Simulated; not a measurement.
# Phonons of Os-Pt-Os stack of (100) layers, part 3 of 3

The plan: relax Os-Pt-Os stack of (100) layers, check its phonons, and, if the lattice is stable, compute its Eliashberg function and ρ(T).

DFT PBE, scalar-relativistic, plane waves, PAW; PAW set soft_1.

So far, highest frequency, solved or plainly interpolated (cm⁻¹): step 4 (phonons: q 2×2×1, k 6×6×1) 230. Also lowest on path (cm⁻¹): step 4 -128.

### 5. Lattice stability: q 3×3×1, k 9×9×1 (continued)

No LO-TO term; unit eigenvectors of the mass-weighted matrix. The modes at Γ (shares of kinetic energy by element, %):

| mode | frequency (cm⁻¹) | symmetry | Os % | Pt % |
| --- | --- | --- | --- | --- |
| 1 | 0.0 | unnamed | 66 | 34 |
| 2 | 0.0 | unnamed | 66 | 34 |
| 3 | 0.0 | unnamed | 66 | 34 |
| 4 | 58.4 | Eg | 100 | 0 |
| 5 | 58.4 | Eg | 100 | 0 |
| 6 | 105.9 | A1g | 100 | 0 |
| 7 | 116.7 | Eu | 34 | 66 |
| 8 | 116.7 | Eu | 34 | 66 |
| 9 | 130.6 | A2u | 34 | 66 |

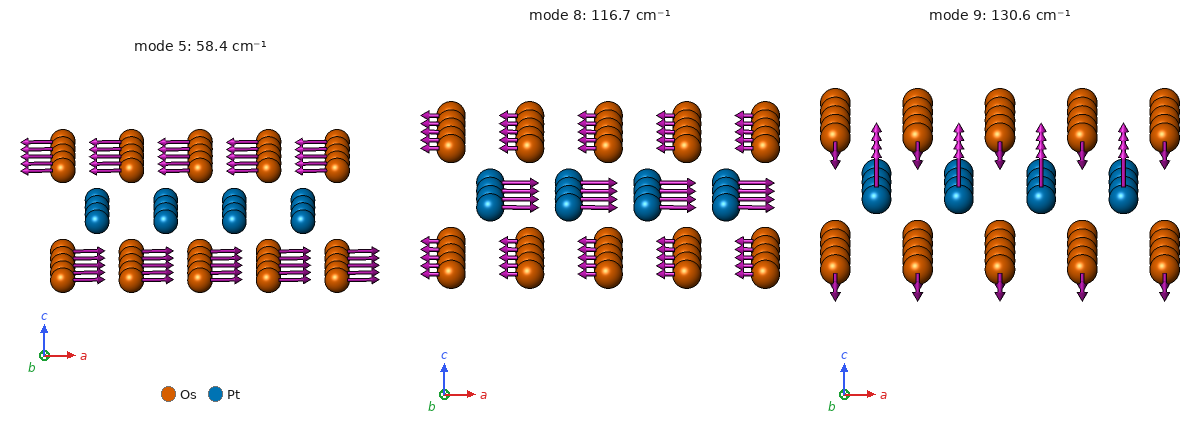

Displacement patterns of modes 5, 8 and 9 at Γ; arrows are exaggerated. 4×4×1 cells are drawn. Some periodic images of atoms are drawn too.

Among the solved wavevectors the lowest mode, translations apart, is -86.1 cm⁻¹, imaginary.

### 6. Phonons by linear response: Fermi–Dirac smearing of 0.3 eV

The phonons are repeated on the same meshes with a wide Fermi–Dirac smearing, to see whether the soft mode comes from sharp features of the Fermi surface.

File input.yaml:

```yaml
crystal:
  lattice:
    - [2.6021033554, 0.0, 0.0]
    - [0.0, 2.6021033554, 0.0]
    - [0.0, 0.0, 31.6399998672]
  atoms:
    - { symbol: Os, position: [0.0, 0.0, 0.1696164383] }
    - { symbol: Pt, position: [0.5, 0.5, 0.2357774978] }
    - { symbol: Os, position: [0.0, 0.0, 0.3019385574] }
  periodic: [true, true, false]
kpoints:
  mp_grid: { grid: [9, 9, 1] }
hamiltonian:
  xc: pbe
  pseudopotentials: { kind: paw, paw: { folder: soft_1 } }
scf:
  occupations: { method: fermi_dirac, width: 0.3 }
output:
  eigenvalues: true
phonons:
  method: dfpt
  qmesh: [3, 3, 1]
  temperatures: { t_max: 1000, t_step: 50 }
  qpath:
    path: [[0.0, 0.0, 0.0], [0.0, 0.5, 0.0], [0.5, 0.5, 0.0], [0.0, 0.0, 0.0]]
    npoints: 10
```

Started as:

```sh
> dft run input.yaml --threads 4 --pin off --max-ram 20480MiB --backend cpu --events-out ev --progress --plain --runs-dir out
```

Numbers of over 12 decimals in the logs are rounded to 6 here.

What it wrote:

```text
[...]
band count auto-derived: 35 (N_el = 50.0; filled up to band 25; 30 by the electrons, moments and atoms)
[...]
Crystal: 3 atoms, lattice volume = 214.233 Å³
Basis set: ecut = 420 eV, 4221 PW (Γ), exchange–correlation on 36×36×432 points (8 copies of the dense FFT grid, shifted against one another)
Bands: 35, of which v1, the nominal top of the filled ones, is band 25 counted from 1 (24 counted from 0)
Symmetry: 16 space group operations
k-points: 15 of 81 (irreducible under 8 space group operations)
[...]
SCF iter   1: F=—  HF=-35295.031344 eV  |F-HF|=—  |Δ(HF+E_count)|=         —  Δρ=6.61e-2  dr2=2.50e1  ethr=3.10e-3  ⟨swp⟩=15.0  Hψ=4264  notcnv=0
[...]
SCF iter  12: F=-35293.022285 eV  HF=-35293.022285 eV  |F-HF|=1.67e-10  |Δ(HF+E_count)|=  5.60e-10  Δρ=1.71e-8  dr2=9.39e-13  ethr=1.00e-12  ⟨swp⟩=19.4  Hψ=4548  notcnv=0
SCF 1 converged in 12 iterations: F = -35293.022285 eV  dr2 = 9.39e-13
[...]
SCF converged after 12 iterations
Free energy (F): -35293.022285 eV
[...]
Internal energy: -35291.784224 eV  (E = F + TS)
E sigma→0 (E₀):  -35292.403254 eV
Entropy (-TS):   -1.238061 eV (-412.687 meV/atom)
Fermi energy:    -5.600389 eV
[...]
--- Band table (eV; the first three rows and the last of 15) ---
  k-point 0: bands = [... 21 lower, -8.2858, -6.5376, -6.4035, -5.2284, -5.2284, -4.9580, -4.2044, -4.2044, ... 6 higher]
  k-point 1: bands = [... 21 lower, -7.6673, -6.9392, -6.8316, -6.1889, -5.0254, -4.7348, -4.3290, -3.8154, ... 6 higher]
  k-point 2: bands = [... 21 lower, -7.9550, -7.6458, -7.0112, -6.4862, -4.9381, -4.8216, -4.5574, -4.1104, ... 6 higher]
  k-point 14: bands = [... 21 lower, -6.2898, -5.6847, -5.0917, -4.8102, -2.5015, -2.0555, -1.8871, 0.3164, ... 6 higher]
  ° read free of the cell's end (the report's vacuum.weakly_bound_levels)
[...]
ASR residual: 8.442e-4 → 0.000e0 eV/Å²; symmetrization residual: 1.723e-4 eV/Å²
[...]
ASR residual per site (eV/Å²): 8.44e-4 5.56e-4 8.29e-4
  Γ frequencies (cm⁻¹): 0.00 0.00 0.00 60.54 60.54 105.32 105.32 109.62 142.07
--- Phonons (arbitrary-q DFPT): 3 irreducible q on the 3×3×1 mesh ---
[...]
interpolated dispersion: 31 rows × 9 modes
[...]
```

Wall time 4.2 min (4 threads of Arm Neoverse V1, shared host); peak memory 1.6 GiB; 16 min of CPU time.

This step gave:

| Item | Value |
| --- | --- |
| share of imaginary modes in the plain interpolation between solved wavevectors | 0.0464 |
| highest frequency, solved or plainly interpolated | 233.1 cm⁻¹ |

Solved on the 3×3×1 mesh alone; all other wavevectors are interpolated. The phonon branches at the labelled points (cm⁻¹):

| point | branch 1 | branch 2 | branch 3 | branch 4 | branch 5 | branch 6 | branch 7 | branch 8 | branch 9 |
| --- | --- | --- | --- | --- | --- | --- | --- | --- | --- |
| Γ | 0 | 0 | 0 | 60 | 60 | 105 | 105 | 110 | 142 |
| X | -39 | -39 | 54 | 80 | 95 | 97 | 115 | 149 | 233 |
| M | 80 | 80 | 82 | 82 | 95 | 117 | 123 | 223 | 223 |
| Γ | 0 | 0 | 0 | 60 | 60 | 105 | 105 | 110 | 142 |

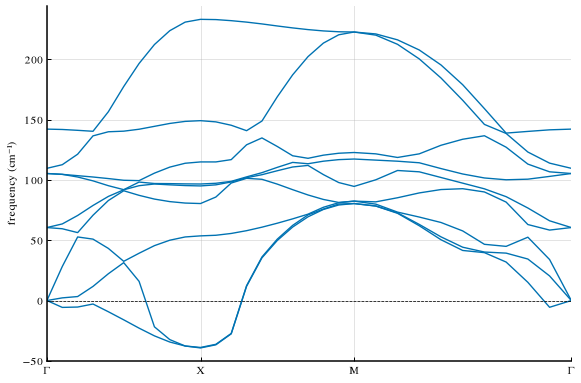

Phonon branches along the path.

Lowest modes at the softest wavevector of the mesh. Modes at q = (-0.333, 0.000, 0.000), with each element's share of the kinetic energy (negative means imaginary):

| mode | frequency (cm⁻¹) | Os % | Pt % |
| --- | --- | --- | --- |
| 1 | -27.3 | 93 | 7 |
| 2 | -15.6 | 100 | 0 |
| 3 | 43.6 | 55 | 45 |
| 4 | 85.0 | 7 | 93 |
| 5 | 96.3 | 99 | 1 |
| 6 | 97.4 | 97 | 3 |

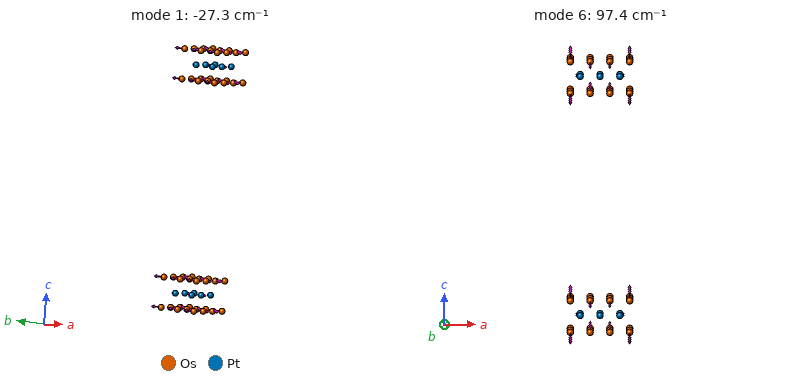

Displacement patterns of modes 1 and 6 at q = (-0.333, 0.000, 0.000); arrows are exaggerated. 3×2×2 cells are drawn. Some periodic images of atoms are drawn too.

Among the solved wavevectors the lowest mode, translations apart, is -27.3 cm⁻¹, imaginary.

Between step 5 and this run (occupations Fermi-Dirac and smearing width 0.3 eV) the value for the highest frequency, solved or plainly interpolated moves from 226 cm⁻¹ to 233 cm⁻¹ (+3 %).

### 7. What came out

```yaml
phonon_run_of_the_rows_without_a_label_of_their_own: PBE, q 3×3×1, k 9×9×1
softest_mode_on_the_q_mesh: -86.1 cm⁻¹ at q = (-0.333, -0.333, 0)
highest_frequency_solved_or_plainly_interpolated: 226 cm⁻¹
```

In words: The lattice is dynamically unstable at this level: a mode at q = (-0.333, -0.333, 0) is imaginary, 86.1i cm⁻¹, so no harmonic coupling constant or resistivity is defined for this structure. These meshes are coarse, and single modes of a metal can move by tens of cm⁻¹ with the k mesh. The coarser mesh found an imaginary mode at another wavevector, which this mesh lacks. Spin–orbit coupling, left out here, matters for Os and Pt. The structure was built by hand as an ordered model, and its stability against other phases was not tested.

[Logs are printed without paths, hosts, clocks, repeated set-up lines and the standing remarks that a program may print on its own settings, such as how far it seeks lower states.]

[Hosts, paths, dates, database ids (printed as entryN), source tags and the programs' standing remarks are cut or masked in the printed files.]
